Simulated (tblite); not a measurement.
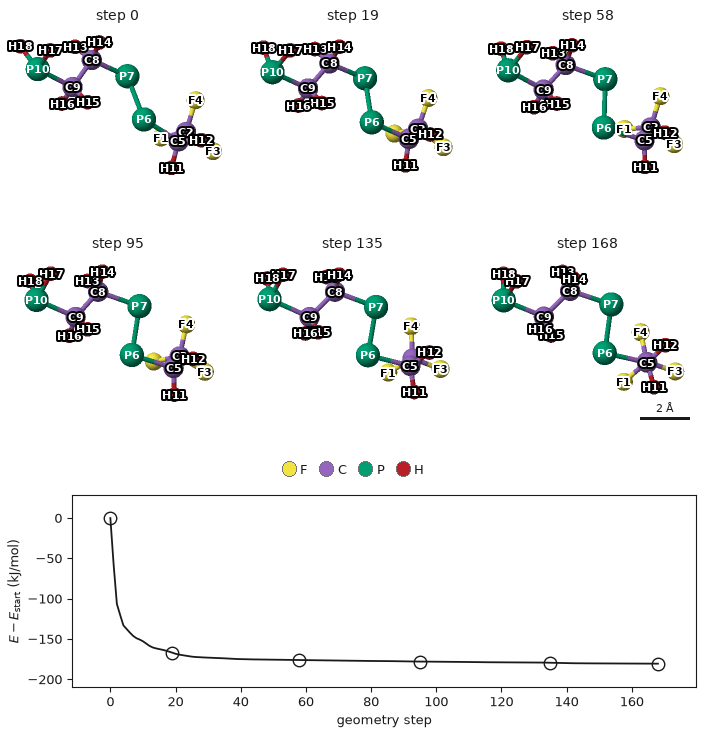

Frames of a relaxation of C₄H₈F₃P₃, marked on the history of the run. The picture is a ball-and-stick view, seen from a free direction.

Method: GFN2-xTB geometry optimisation, gas phase (tblite 0.8.0). 

Describe the path.

Answer. After 168 geometry steps the energy has fallen by 180.5 kJ/mol. The atom that moves furthest after the best rigid fit is F4 (1.16 Å). By element the largest moves are F 1.16 Å, P 0.99 Å, H 0.99 Å, C 0.54 Å. Among the contacts that change: C2–F3 1.413 → 1.343 Å, P10–H17 1.464 → 1.397 Å, P10–H18 1.448 → 1.396 Å, C5–P6 1.842 → 1.886 Å. Among the angles between lasting bonds that change: C5–P6–P7 124.7° → 97.1°, C9–P10–H18 110.8° → 95.5°, H17–P10–H18 106.3° → 91.8°. Among other motions, groups turn about C5–P6 by about 75°, P7–C8 by about 25°. From step 0 to 19: H17 moves most (0.39 Å), energy −166.9 kJ/mol. From step 19 to 58: P7 moves most (0.39 Å), energy −9.19 kJ/mol. From step 58 to 95: P7 moves most (0.38 Å), energy −1.78 kJ/mol. From step 95 to 135: F4 moves most (0.51 Å), energy −1.45 kJ/mol. From step 135 to 168: F1 moves most (0.40 Å), energy −1.16 kJ/mol.

Cost: the GFN2-xTB geometry optimisation behind this (18 atoms in its input) took 1.9 s (wall time) on one thread of Arm Neoverse V1, with a peak memory of 0.18 GiB. The host was shared with other jobs.
